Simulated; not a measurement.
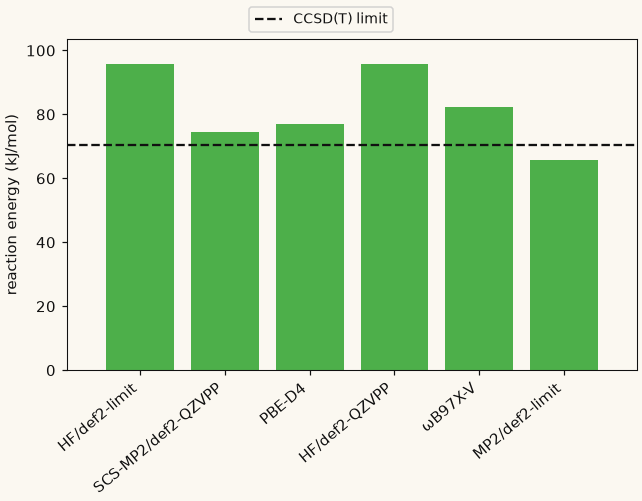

Electronic reaction energy of CH₅FInNO (C[O][In]([NH2])[F]) + CH₄ (C) → C₂H₈InNO (C[O][In]([CH3])[NH2]) + HF (F) (SMILES in brackets) at several levels (functionals in def2-TZVPP unless a basis is named), isolated molecules at PBE0-D4 triple-zeta geometries, minima by their frequencies, no zero-point or thermal terms. The line is frozen-core CCSD(T) at the basis limit (MP2 extrapolated from triple and quadruple zeta, plus CCSD(T) less MP2 in a smaller set). The distance of SCS-MP2/def2-QZVPP to the limit includes basis error. Core potentials past Kr.

Q: What range do the values span, the line included?

A: From 65.9 kJ/mol (MP2/def2-limit) to 95.9 kJ/mol (HF/def2-limit).

Q: What do zero-point energy and temperature add?

A: Zero-point change −5.3 kJ/mol; at 298.15 K and 1 bar the CCSD(T) limit plus thermal terms gives an enthalpy of reaction of 67.2 and a free energy of 61.5 kJ/mol (harmonic PBE0-D4 modes, ideal gas).

Known limits of this run: outer-core shells are correlated without core-valence functions, which makes the correlated values less sure; spin-orbit coupling is left out, and with In it can shift these values; one conformer of each flexible molecule.
